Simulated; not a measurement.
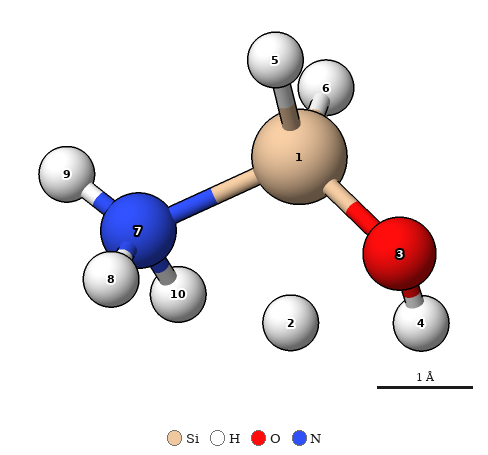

Fig. 1: The structure as given in the input (ball-and-stick view, seen at a tilt; atoms are numbered from 1 in the order of the input). Bond lengths as drawn: H–N 1.01 to 1.10 Å, H–O 0.95 Å, H–Si 1.46 to 1.48 Å, N–Si 1.87 Å and O–Si 1.63 Å.

# Molecular dynamics of SiNH7O (part 1 of 3)

The run: molecular dynamics of SiNH7O. Method and program: RHF/def2-SVP.

It belongs to a series of runs on one base structure; here: dynamics from the highest image of the converged band. Figures and captions count atoms from 1; the log counts them from 0 in places.

The input:
```yaml
crystal:
  periodic: [false, false, false]
  atoms:
    - { symbol: Si, position_ang: [0.243846, 0.358944, -0.331658] }
    - { symbol: H, position_ang: [0.727708, -0.600883, 1.702835] }
    - { symbol: O, position_ang: [1.498822, -0.584826, -0.77349] }
    - { symbol: H, position_ang: [1.745238, -1.19832, -0.091943] }
    - { symbol: H, position_ang: [0.063384, 1.255807, -1.498033] }
    - { symbol: H, position_ang: [-1.081623, -0.152773, 0.014315] }
    - { symbol: "N", position_ang: [0.761651, 1.594048, 0.972236] }
    - { symbol: H, position_ang: [1.663899, 2.015509, 0.807332] }
    - { symbol: H, position_ang: [0.092307, 2.306404, 1.224406] }
    - { symbol: H, position_ang: [0.834168, 0.749791, 1.680002] }
basis:
  gaussian: { orbitals: def2-SVP }
hamiltonian:
  xc: hf
md:
  timestep: 0.5
  n_steps: 200
  ensemble: nve
  temperature: 100.0
  initial_velocities: maxwell_boltzmann
  seed: 7767
```

Launch command:
```bash
dft run input.yaml --threads 2 --pin off --max-ram 3072MiB --backend cpu --events-out ev --progress --plain --runs-dir out
```

The program's output:
```
Engine: dft, aarch64-unknown-linux-gnu
Functional definition: HF
  exchange = exact_x
  correlation = 0
852 factors; integrals over basis functions are off by at most 4.7e-4 eV
mean field evaluation 1: about -11482.2166 eV, gradient 3.6e1 eV
mean field evaluation 2: about -11482.2495 eV, gradient 3.6e1 eV
mean field evaluation 4: about -11485.0662 eV, gradient 3.1e0 eV
mean field evaluation 8: about -11485.0997 eV, gradient 2.0e-1 eV
mean field -11485.09984772 eV, -422.0696345233 hartree, gradient 1.4e-5 eV, S^2 0.000000; 0 other end points of the search recorded, 0 dependent functions left out
the calculation of the forces begins
reference -11485.09984772 eV, -422.0696345233 hartree; 18, 18 occupied and 63, 63 virtual orbitals, 852 factors
md step     0: t =     0.00 fs  T =   100.0 K  F+E_penalty+E_count = -11485.09984772 eV  E_kin = 0.103408 eV  conserved = -11484.99643972 eV  (33 SCF iters)
these checks for a lower state are left out or cut short: starts, cluster_reference, orbital_swaps, neighbouring_geometries, increment
852 factors; integrals over basis functions are off by at most 4.7e-4 eV
mean field evaluation 16: about -11485.0972 eV, gradient 1.6e-3 eV
mean field -11485.09715498 eV, -422.0695355672 hartree, gradient 1.7e-5 eV, S^2 0.000000; 0 other end points of the search recorded, 0 dependent functions left out
the calculation of the forces begins
reference -11485.09715498 eV, -422.0695355672 hartree; 18, 18 occupied and 63, 63 virtual orbitals, 852 factors
md step     1: t =     0.50 fs  T =    97.4 K  F+E_penalty+E_count = -11485.09715498 eV  E_kin = 0.100763 eV  conserved = -11484.99639156 eV  (25 SCF iters)
[... from here on the SCF iterations and repeated set-up lines of each step are left out, up to the last step ...]
md step     2: t =     1.00 fs  T =    90.6 K  F+E_penalty+E_count = -11485.08993735 eV  E_kin = 0.093685 eV  conserved = -11484.99625276 eV  (26 SCF iters)
md step     3: t =     1.50 fs  T =    81.5 K  F+E_penalty+E_count = -11485.08036478 eV  E_kin = 0.084282 eV  conserved = -11484.99608296 eV  (24 SCF iters)
md step     4: t =     2.00 fs  T =    72.6 K  F+E_penalty+E_count = -11485.07106885 eV  E_kin = 0.075108 eV  conserved = -11484.99596124 eV  (25 SCF iters)
md step     5: t =     2.50 fs  T =    65.8 K  F+E_penalty+E_count = -11485.06393660 eV  E_kin = 0.067997 eV  conserved = -11484.99593986 eV  (25 SCF iters)
md step     6: t =     3.00 fs  T =    61.2 K  F+E_penalty+E_count = -11485.05931812 eV  E_kin = 0.063306 eV  conserved = -11484.99601176 eV  (25 SCF iters)
md step     7: t =     3.50 fs  T =    58.0 K  F+E_penalty+E_count = -11485.05612728 eV  E_kin = 0.060009 eV  conserved = -11484.99611817 eV  (25 SCF iters)
md step     8: t =     4.00 fs  T =    54.7 K  F+E_penalty+E_count = -11485.05272735 eV  E_kin = 0.056539 eV  conserved = -11484.99618884 eV  (25 SCF iters)
md step     9: t =     4.50 fs  T =    50.1 K  F+E_penalty+E_count = -11485.04800554 eV  E_kin = 0.051823 eV  conserved = -11484.99618303 eV  (24 SCF iters)
md step    10: t =     5.00 fs  T =    44.4 K  F+E_penalty+E_count = -11485.04201651 eV  E_kin = 0.045912 eV  conserved = -11484.99610486 eV  (25 SCF iters)
md step    11: t =     5.50 fs  T =    38.6 K  F+E_penalty+E_count = -11485.03594233 eV  E_kin = 0.039950 eV  conserved = -11484.99599238 eV  (24 SCF iters)
md step    12: t =     6.00 fs  T =    34.4 K  F+E_penalty+E_count = -11485.03151670 eV  E_kin = 0.035622 eV  conserved = -11484.99589468 eV  (25 SCF iters)
md step    13: t =     6.50 fs  T =    33.3 K  F+E_penalty+E_count = -11485.03025812 eV  E_kin = 0.034406 eV  conserved = -11484.99585169 eV  (25 SCF iters)
md step    14: t =     7.00 fs  T =    35.7 K  F+E_penalty+E_count = -11485.03283764 eV  E_kin = 0.036956 eV  conserved = -11484.99588128 eV  (25 SCF iters)
md step    15: t =     7.50 fs  T =    41.4 K  F+E_penalty+E_count = -11485.03879156 eV  E_kin = 0.042817 eV  conserved = -11484.99597477 eV  (25 SCF iters)
md step    16: t =     8.00 fs  T =    48.9 K  F+E_penalty+E_count = -11485.04665935 eV  E_kin = 0.050560 eV  conserved = -11484.99609894 eV  (26 SCF iters)
md step    17: t =     8.50 fs  T =    56.4 K  F+E_penalty+E_count = -11485.05451326 eV  E_kin = 0.058308 eV  conserved = -11484.99620489 eV  (26 SCF iters)
md step    18: t =     9.00 fs  T =    62.4 K  F+E_penalty+E_count = -11485.06072812 eV  E_kin = 0.064483 eV  conserved = -11484.99624513 eV  (26 SCF iters)
md step    19: t =     9.50 fs  T =    66.3 K  F+E_penalty+E_count = -11485.06471454 eV  E_kin = 0.068518 eV  conserved = -11484.99619639 eV  (25 SCF iters)
md step    20: t =    10.00 fs  T =    68.8 K  F+E_penalty+E_count = -11485.06726148 eV  E_kin = 0.071184 eV  conserved = -11484.99607780 eV  (25 SCF iters)
md step    21: t =    10.50 fs  T =    71.8 K  F+E_penalty+E_count = -11485.07021748 eV  E_kin = 0.074267 eV  conserved = -11484.99595035 eV  (25 SCF iters)
md step    22: t =    11.00 fs  T =    77.0 K  F+E_penalty+E_count = -11485.07554855 eV  E_kin = 0.079662 eV  conserved = -11484.99588670 eV  (25 SCF iters)
md step    23: t =    11.50 fs  T =    85.4 K  F+E_penalty+E_count = -11485.08423388 eV  E_kin = 0.088307 eV  conserved = -11484.99592701 eV  (25 SCF iters)
md step    24: t =    12.00 fs  T =    96.3 K  F+E_penalty+E_count = -11485.09566084 eV  E_kin = 0.099609 eV  conserved = -11484.99605220 eV  (25 SCF iters)
md step    25: t =    12.50 fs  T =   108.0 K  F+E_penalty+E_count = -11485.10791596 eV  E_kin = 0.111720 eV  conserved = -11484.99619608 eV  (25 SCF iters)
md step    26: t =    13.00 fs  T =   118.5 K  F+E_penalty+E_count = -11485.11879224 eV  E_kin = 0.122506 eV  conserved = -11484.99628598 eV  (34 SCF iters)
md step    27: t =    13.50 fs  T =   126.3 K  F+E_penalty+E_count = -11485.12690755 eV  E_kin = 0.130627 eV  conserved = -11484.99628076 eV  (25 SCF iters)
md step    28: t =    14.00 fs  T =   131.7 K  F+E_penalty+E_count = -11485.13235338 eV  E_kin = 0.136169 eV  conserved = -11484.99618466 eV  (26 SCF iters)
md step    29: t =    14.50 fs  T =   136.0 K  F+E_penalty+E_count = -11485.13664470 eV  E_kin = 0.140607 eV  conserved = -11484.99603777 eV  (26 SCF iters)
md step    30: t =    15.00 fs  T =   141.4 K  F+E_penalty+E_count = -11485.14210061 eV  E_kin = 0.146205 eV  conserved = -11484.99589571 eV  (25 SCF iters)
md step    31: t =    15.50 fs  T =   150.0 K  F+E_penalty+E_count = -11485.15096660 eV  E_kin = 0.155157 eV  conserved = -11484.99580977 eV  (25 SCF iters)
md step    32: t =    16.00 fs  T =   163.2 K  F+E_penalty+E_count = -11485.16460467 eV  E_kin = 0.168795 eV  conserved = -11484.99581008 eV  (25 SCF iters)
md step    33: t =    16.50 fs  T =   181.0 K  F+E_penalty+E_count = -11485.18302315 eV  E_kin = 0.187129 eV  conserved = -11484.99589444 eV  (25 SCF iters)
md step    34: t =    17.00 fs  T =   202.0 K  F+E_penalty+E_count = -11485.20492350 eV  E_kin = 0.208898 eV  conserved = -11484.99602585 eV  (25 SCF iters)
md step    35: t =    17.50 fs  T =   224.5 K  F+E_penalty+E_count = -11485.22829373 eV  E_kin = 0.232151 eV  conserved = -11484.99614299 eV  (26 SCF iters)
md step    36: t =    18.00 fs  T =   246.8 K  F+E_penalty+E_count = -11485.25137049 eV  E_kin = 0.255186 eV  conserved = -11484.99618477 eV  (26 SCF iters)
md step    37: t =    18.50 fs  T =   268.3 K  F+E_penalty+E_count = -11485.27358001 eV  E_kin = 0.277458 eV  conserved = -11484.99612159 eV  (25 SCF iters)
md step    38: t =    19.00 fs  T =   290.1 K  F+E_penalty+E_count = -11485.29597809 eV  E_kin = 0.300001 eV  conserved = -11484.99597732 eV  (32 SCF iters)
md step    39: t =    19.50 fs  T =   314.3 K  F+E_penalty+E_count = -11485.32086674 eV  E_kin = 0.325042 eV  conserved = -11484.99582438 eV  (32 SCF iters)
md step    40: t =    20.00 fs  T =   343.2 K  F+E_penalty+E_count = -11485.35068165 eV  E_kin = 0.354935 eV  conserved = -11484.99574653 eV  (31 SCF iters)
md step    41: t =    20.50 fs  T =   378.0 K  F+E_penalty+E_count = -11485.38671819 eV  E_kin = 0.390928 eV  conserved = -11484.99579017 eV  (32 SCF iters)
md step    42: t =    21.00 fs  T =   418.2 K  F+E_penalty+E_count = -11485.42842876 eV  E_kin = 0.432490 eV  conserved = -11484.99593829 eV  (32 SCF iters)
md step    43: t =    21.50 fs  T =   461.8 K  F+E_penalty+E_count = -11485.47368549 eV  E_kin = 0.477561 eV  conserved = -11484.99612473 eV  (31 SCF iters)
md step    44: t =    22.00 fs  T =   506.3 K  F+E_penalty+E_count = -11485.51979525 eV  E_kin = 0.523519 eV  conserved = -11484.99627620 eV  (31 SCF iters)
md step    45: t =    22.50 fs  T =   549.6 K  F+E_penalty+E_count = -11485.56464167 eV  E_kin = 0.568292 eV  conserved = -11484.99635013 eV  (31 SCF iters)
md step    46: t =    23.00 fs  T =   590.9 K  F+E_penalty+E_count = -11485.60736611 eV  E_kin = 0.611015 eV  conserved = -11484.99635084 eV  (30 SCF iters)
md step    47: t =    23.50 fs  T =   630.5 K  F+E_penalty+E_count = -11485.64832561 eV  E_kin = 0.652004 eV  conserved = -11484.99632147 eV  (30 SCF iters)
md step    48: t =    24.00 fs  T =   669.3 K  F+E_penalty+E_count = -11485.68842024 eV  E_kin = 0.692093 eV  conserved = -11484.99632716 eV  (31 SCF iters)
md step    49: t =    24.50 fs  T =   707.6 K  F+E_penalty+E_count = -11485.72809121 eV  E_kin = 0.731666 eV  conserved = -11484.99642493 eV  (31 SCF iters)
md step    50: t =    25.00 fs  T =   744.4 K  F+E_penalty+E_count = -11485.76643472 eV  E_kin = 0.769799 eV  conserved = -11484.99663621 eV  (32 SCF iters)
md step    51: t =    25.50 fs  T =   777.5 K  F+E_penalty+E_count = -11485.80087920 eV  E_kin = 0.803954 eV  conserved = -11484.99692483 eV  (31 SCF iters)
md step    52: t =    26.00 fs  T =   803.2 K  F+E_penalty+E_count = -11485.82774693 eV  E_kin = 0.830550 eV  conserved = -11484.99719655 eV  (31 SCF iters)
md step    53: t =    26.50 fs  T =   818.5 K  F+E_penalty+E_count = -11485.84369087 eV  E_kin = 0.846364 eV  conserved = -11484.99732669 eV  (30 SCF iters)
md step    54: t =    27.00 fs  T =   822.3 K  F+E_penalty+E_count = -11485.84756126 eV  E_kin = 0.850349 eV  conserved = -11484.99721252 eV  (31 SCF iters)
md step    55: t =    27.50 fs  T =   817.2 K  F+E_penalty+E_count = -11485.84188746 eV  E_kin = 0.845052 eV  conserved = -11484.99683528 eV  (31 SCF iters)
md step    56: t =    28.00 fs  T =   809.2 K  F+E_penalty+E_count = -11485.83306152 eV  E_kin = 0.836764 eV  conserved = -11484.99629745 eV  (31 SCF iters)
md step    57: t =    28.50 fs  T =   806.4 K  F+E_penalty+E_count = -11485.82969954 eV  E_kin = 0.833896 eV  conserved = -11484.99580322 eV  (32 SCF iters)
md step    58: t =    29.00 fs  T =   816.1 K  F+E_penalty+E_count = -11485.83953127 eV  E_kin = 0.843961 eV  conserved = -11484.99557017 eV  (32 SCF iters)
md step    59: t =    29.50 fs  T =   841.7 K  F+E_penalty+E_count = -11485.86614959 eV  E_kin = 0.870435 eV  conserved = -11484.99571473 eV  (30 SCF iters)
md step    60: t =    30.00 fs  T =   881.1 K  F+E_penalty+E_count = -11485.90730278 eV  E_kin = 0.911116 eV  conserved = -11484.99618654 eV  (31 SCF iters)
md step    61: t =    30.50 fs  T =   927.3 K  F+E_penalty+E_count = -11485.95567708 eV  E_kin = 0.958879 eV  conserved = -11484.99679819 eV  (32 SCF iters)
md step    62: t =    31.00 fs  T =   971.3 K  F+E_penalty+E_count = -11486.00172054 eV  E_kin = 1.004393 eV  conserved = -11484.99732770 eV  (31 SCF iters)
md step    63: t =    31.50 fs  T =  1005.1 K  F+E_penalty+E_count = -11486.03700670 eV  E_kin = 1.039385 eV  conserved = -11484.99762153 eV  (32 SCF iters)
md step    64: t =    32.00 fs  T =  1024.1 K  F+E_penalty+E_count = -11486.05660302 eV  E_kin = 1.058960 eV  conserved = -11484.99764321 eV  (32 SCF iters)
md step    65: t =    32.50 fs  T =  1027.2 K  F+E_penalty+E_count = -11486.05969053 eV  E_kin = 1.062230 eV  conserved = -11484.99746014 eV  (32 SCF iters)
md step    66: t =    33.00 fs  T =  1016.8 K  F+E_penalty+E_count = -11486.04861032 eV  E_kin = 1.051421 eV  conserved = -11484.99718932 eV  (32 SCF iters)
md step    67: t =    33.50 fs  T =   996.2 K  F+E_penalty+E_count = -11486.02711239 eV  E_kin = 1.030170 eV  conserved = -11484.99694211 eV  (32 SCF iters)
md step    68: t =    34.00 fs  T =   968.9 K  F+E_penalty+E_count = -11485.99868397 eV  E_kin = 1.001904 eV  conserved = -11484.99678011 eV  (32 SCF iters)
md step    69: t =    34.50 fs  T =   937.0 K  F+E_penalty+E_count = -11485.96561381 eV  E_kin = 0.968912 eV  conserved = -11484.99670182 eV  (31 SCF iters)
md step    70: t =    35.00 fs  T =   901.6 K  F+E_penalty+E_count = -11485.92901203 eV  E_kin = 0.932356 eV  conserved = -11484.99665645 eV  (31 SCF iters)
md step    71: t =    35.50 fs  T =   863.6 K  F+E_penalty+E_count = -11485.88958133 eV  E_kin = 0.893005 eV  conserved = -11484.99657627 eV  (33 SCF iters)
md step    72: t =    36.00 fs  T =   824.1 K  F+E_penalty+E_count = -11485.84863758 eV  E_kin = 0.852223 eV  conserved = -11484.99641411 eV  (31 SCF iters)
md step    73: t =    36.50 fs  T =   785.8 K  F+E_penalty+E_count = -11485.80879048 eV  E_kin = 0.812615 eV  conserved = -11484.99617568 eV  (30 SCF iters)
md step    74: t =    37.00 fs  T =   752.3 K  F+E_penalty+E_count = -11485.77382205 eV  E_kin = 0.777901 eV  conserved = -11484.99592061 eV  (30 SCF iters)
md step    75: t =    37.50 fs  T =   727.2 K  F+E_penalty+E_count = -11485.74771236 eV  E_kin = 0.751971 eV  conserved = -11484.99574141 eV  (32 SCF iters)
md step    76: t =    38.00 fs  T =   713.2 K  F+E_penalty+E_count = -11485.73323009 eV  E_kin = 0.737524 eV  conserved = -11484.99570615 eV  (32 SCF iters)
md step    77: t =    38.50 fs  T =   710.8 K  F+E_penalty+E_count = -11485.73088490 eV  E_kin = 0.735063 eV  conserved = -11484.99582217 eV  (32 SCF iters)
md step    78: t =    39.00 fs  T =   718.3 K  F+E_penalty+E_count = -11485.73882858 eV  E_kin = 0.742794 eV  conserved = -11484.99603418 eV  (32 SCF iters)
md step    79: t =    39.50 fs  T =   732.5 K  F+E_penalty+E_count = -11485.75370264 eV  E_kin = 0.757436 eV  conserved = -11484.99626637 eV  (32 SCF iters)
md step    80: t =    40.00 fs  T =   749.8 K  F+E_penalty+E_count = -11485.77182478 eV  E_kin = 0.775356 eV  conserved = -11484.99646894 eV  (33 SCF iters)
md step    81: t =    40.50 fs  T =   767.2 K  F+E_penalty+E_count = -11485.79000697 eV  E_kin = 0.793365 eV  conserved = -11484.99664243 eV  (33 SCF iters)
md step    82: t =    41.00 fs  T =   782.2 K  F+E_penalty+E_count = -11485.80564950 eV  E_kin = 0.808830 eV  conserved = -11484.99681989 eV  (32 SCF iters)
md step    83: t =    41.50 fs  T =   792.3 K  F+E_penalty+E_count = -11485.81630033 eV  E_kin = 0.819266 eV  conserved = -11484.99703393 eV  (32 SCF iters)
md step    84: t =    42.00 fs  T =   794.8 K  F+E_penalty+E_count = -11485.81920523 eV  E_kin = 0.821931 eV  conserved = -11484.99727405 eV  (32 SCF iters)
md step    85: t =    42.50 fs  T =   787.2 K  F+E_penalty+E_count = -11485.81147418 eV  E_kin = 0.814010 eV  conserved = -11484.99746385 eV  (32 SCF iters)
md step    86: t =    43.00 fs  T =   767.6 K  F+E_penalty+E_count = -11485.79121288 eV  E_kin = 0.793741 eV  conserved = -11484.99747230 eV  (32 SCF iters)
md step    87: t =    43.50 fs  T =   737.1 K  F+E_penalty+E_count = -11485.75939494 eV  E_kin = 0.762215 eV  conserved = -11484.99717997 eV  (32 SCF iters)
md step    88: t =    44.00 fs  T =   701.0 K  F+E_penalty+E_count = -11485.72149556 eV  E_kin = 0.724920 eV  conserved = -11484.99657550 eV  (32 SCF iters)
md step    89: t =    44.50 fs  T =   668.9 K  F+E_penalty+E_count = -11485.68749064 eV  E_kin = 0.691670 eV  conserved = -11484.99582094 eV  (32 SCF iters)
```

Timing: the run behind this (10 atoms in its input) needed 1.7 min of wall time on 2 threads of Arm Neoverse V2, with a peak memory of 0.15 GiB. The host was shared with other jobs. The program was a development build.
